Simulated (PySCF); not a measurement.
Input file:

```
{"job": {"kind": "epr", "basis": "pcH-1"}, "charge": 0, "multiplicity": 2}
N     -2.677661     0.654964    -0.657621
C     -1.684792     0.473839     0.019925
C     -0.542954    -0.501366    -0.270475
C      0.772102     0.232375    -0.273487
C      1.922084    -0.268236     0.465152
N      1.343697     0.678746     1.041983
H     -1.496642     1.024674     0.952598
H     -0.724870    -0.973157    -1.236999
H     -0.556963    -1.260583     0.515643
H      0.927222     0.904177    -1.111010
H      2.724200    -0.962761     0.528327
```

Run with:

```sh
OMP_NUM_THREADS=1 python probes_run.py task.json out
```

Geometry: GFN2-xTB.

Computed with PySCF, UKS B3LYP, pcH-1 on C H N, non-relativistic, mean-field spin-orbit, GIAO.

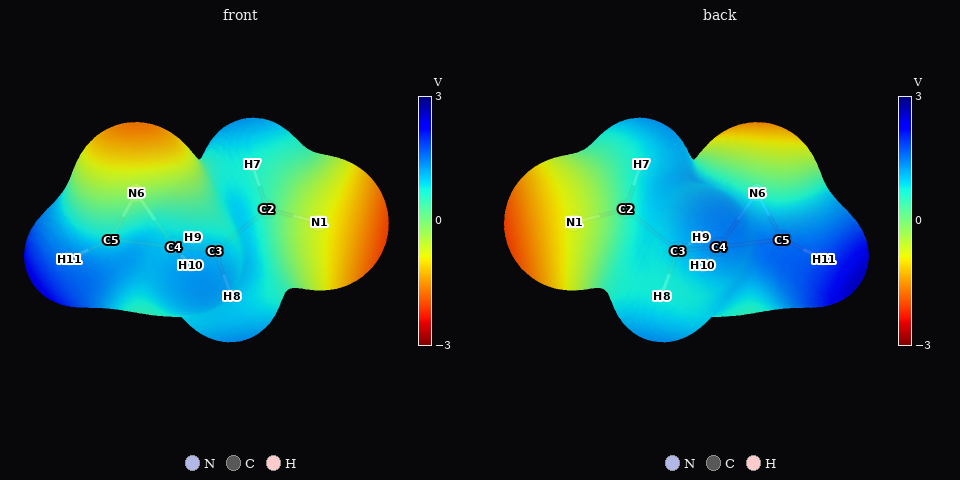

C4H5N2 (doublet). The molecular electrostatic potential painted on the density surface at 0.004 e/bohr³, seen from the front and from behind; the colour scale runs from red (negative) to blue (positive).

**Describe the electrostatic potential map.**

The most negative region (about −2.0 V, or −46 kcal/mol for a unit charge) lies over N1, the most positive (about +2.5 V, or +58 kcal/mol for a unit charge) over H11. N1 is a likely acceptor of a hydrogen bond.

The PySCF run behind this (11 atoms in its input) took 23 s on one thread of Arm Neoverse V2, with a peak memory of 0.78 GiB. The host was shared with other jobs, which can slow a run.
